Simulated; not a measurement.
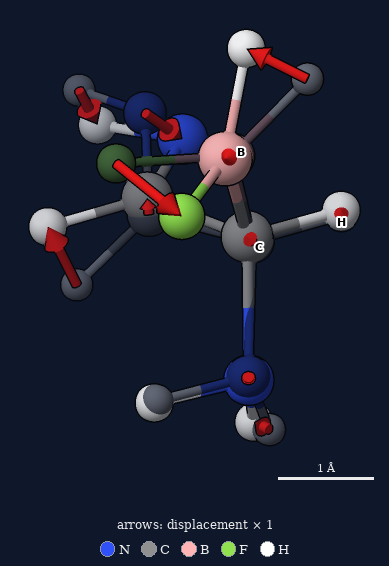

This is a relaxation of C2H6BFN2. The starting structure is drawn faded, the final one solid; red arrows show the displacements, at their true length. The two geometries are superimposed by the best rigid fit.

Style: ball-and-stick. Shown from a free direction.

The run was meant to prepare an end point of a later path (torsion) calculation, from a guessed geometry; whether the relaxed structure still is that end point isn't judged here.

These are results of an electronic-structure code, RKS B3LYP/STO-3G, not measurements. Settings: no spin polarisation; force threshold 0.015 eV/Å; at most 40 steps.

Q: Describe the change and its energy.

A: The largest move after the best rigid fit is that of the F atom, 0.99 Å. By element the largest moves are F 0.99 Å, H 0.81 Å, N 0.66 Å, C 0.18 Å, B 0.17 Å. Some distances before and after: B–F 1.451 → 1.310 Å, C–N 1.228 → 1.315 Å, H–N 1.022 → 1.079 Å, C–H 1.056 → 1.108 Å. Among the angles between lasting bonds that change: C–N–H 124.8° → 106.3°, N–C–B 104.7° → 111.1°, N–C–H 112.8° → 107.3°. Among other motions, groups turn about B–C by about 45°, C–C by about 45°. The energy falls by 133.7 kJ/mol in 29 accepted moves (32 points after the start). Largest force component: 6.1 eV/Å at the start, 0.0087 eV/Å at the end. The line search rejected the trial steps at points 8, 11, 31 of the run, counted from 0.

Limits of the set-up: STO-3G is a minimal basis, so the numbers are rough.

The B3LYP/STO-3G relaxation behind this (12 atoms in its input) took 2.7 min of wall time on one thread of Arm Neoverse N1, with a peak memory of 0.14 GiB. Launch command: `dft run input.yaml --threads 1 --pin off --max-ram 2048MiB --backend cpu --events-out ev --progress --plain --runs-dir out`. The host was shared with other jobs. The program was a development build.
